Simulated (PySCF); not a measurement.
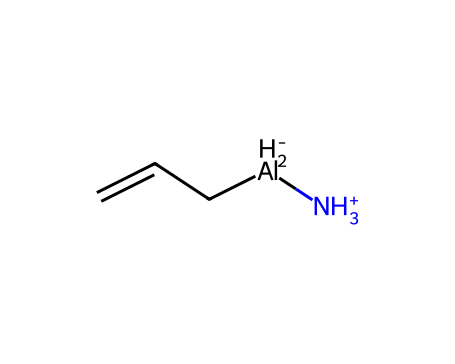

A structural formula.

Question: Write the SMILES.

Answer: C=C[CH2][AlH2-][NH3+]

Question: What is the molecular formula?

Answer: C3H10AlN.

Question: An optimisation with PBE0-D3(BJ)/def2-SVP gave a structure of which point group?

Answer: C1. Other conformers may differ.

More results for the same structure follow; atom numbers are the same in all pictures, views and colours differ. Computed geometry: PBE0-D3(BJ)/def2-SVP optimisation. No frequency run is at hand to confirm it as a minimum.

## Shape

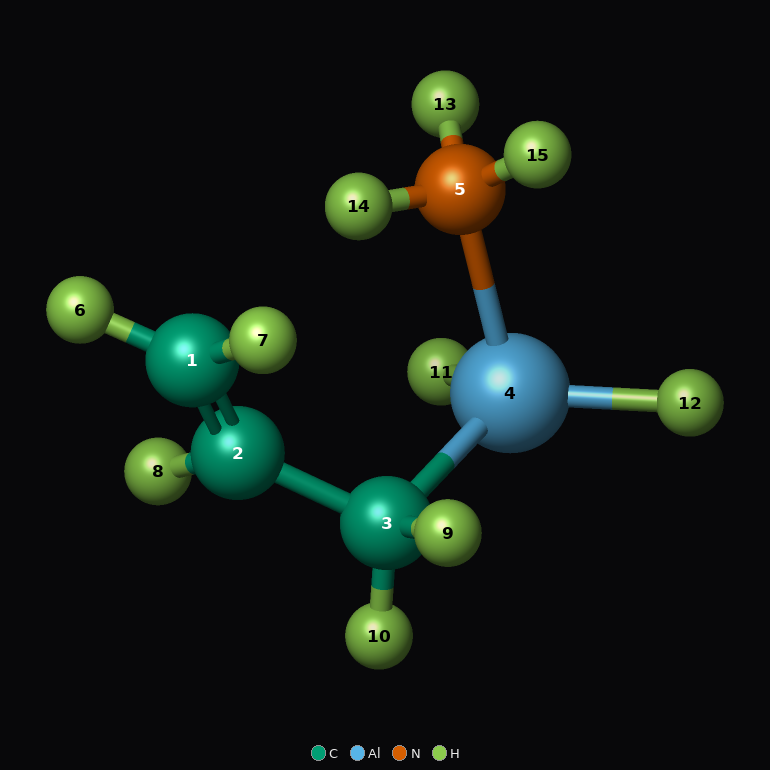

The atoms are numbered. No frequency run is at hand to confirm it as a minimum.

Which atoms are bonded, and how long are the bonds?

| bond | length (Å) |
| --- | --- |
| C1–C2 | 1.349 |
| C1–H6 | 1.093 |
| C1–H7 | 1.097 |
| C2–C3 | 1.471 |
| C2–H8 | 1.100 |
| C3–Al4 | 2.024 |
| C3–H9 | 1.103 |
| C3–H10 | 1.102 |
| Al4–N5 | 2.049 |
| Al4–H11 | 1.606 |
| Al4–H12 | 1.605 |
| N5–H13 | 1.020 |
| N5–H14 | 1.035 |
| N5–H15 | 1.020 |

## Electronic properties

No frequency run is at hand to confirm it as a minimum. Properties computed with PBE0/pcSseg-1, gas phase (PySCF 2.14.0).

What does the calculation give?

- dipole moment: 4.13 D
- HOMO energy (Kohn–Sham orbital): −6.39 eV
- LUMO energy (Kohn–Sham orbital): 0.15 eV
- HOMO–LUMO gap: 6.54 eV

## NMR shielding

The questions are on isotropic NMR shieldings of the H atoms. No frequency run is at hand to confirm it as a minimum. Level of theory: GIAO mPW1PW91/pcSseg-1 NMR shielding, non-relativistic, gas phase (PySCF 2.14.0).

Give the isotropic NMR shieldings of the H atoms atom by atom.

```csv
atom,σ (ppm)
H6,26.61
H7,26.86
H8,24.79
H9,29.90
H10,29.72
H11,27.64
H12,27.43
H13,30.00
H14,26.80
H15,30.22
```

## Excitation

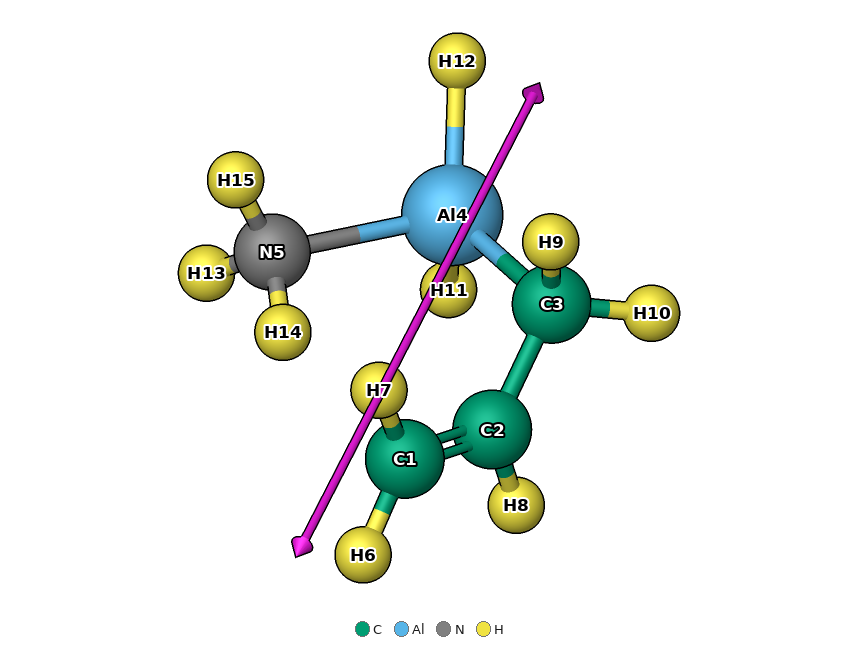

The double arrow shows the direction of the transition dipole to excited singlet state 2 (its length means nothing). No frequency run is at hand to confirm it as a minimum. Method: TDDFT PBE0/def2-TZVP, vertical, gas phase, core orbitals frozen in the response (PySCF 2.14.0).

Question: How is the transition polarised?

Answer: Close to the long direction C1···Al4.

Question: Give its energy, strength and character.

Answer: 5.80 eV (214 nm), oscillator strength 0.26, mainly HOMO → LUMO+1 (weight 0.91); transition dipole 3.41 D.

## Charges

The questions are on Mulliken charges. No frequency run is at hand to confirm it as a minimum. Properties computed with PBE0/6-31G, gas phase (PySCF 2.14.0).

Give the Mulliken charges atom by atom.

```
atom  value (e)
  C1      −0.43
  C2      −0.06
  C3      −0.73
 Al4       0.66
  N5      −0.99
  H6       0.15
  H7       0.15
  H8       0.17
  H9       0.18
 H10       0.19
 H11      −0.21
 H12      −0.21
 H13       0.38
 H14       0.38
 H15       0.38
```

Mulliken values depend strongly on the basis set and can even reverse the polarity of a bond.

Wall time of the runs with 15 atoms in the input: PBE0/6-31G NMR shielding, 12 s; PBE0/pcSseg-1 NMR shielding, 21 s; mPW1PW91/pcSseg-1 NMR shielding, 21 s; TDDFT PBE0/def2-TZVP, 58 s; PBE0-D3(BJ)/def2-SVP geometry optimisation, 2.4 min. They ran on one thread of Arm Neoverse N1. This isn't a like-for-like benchmark. The hosts were shared with other jobs, which can slow a run.
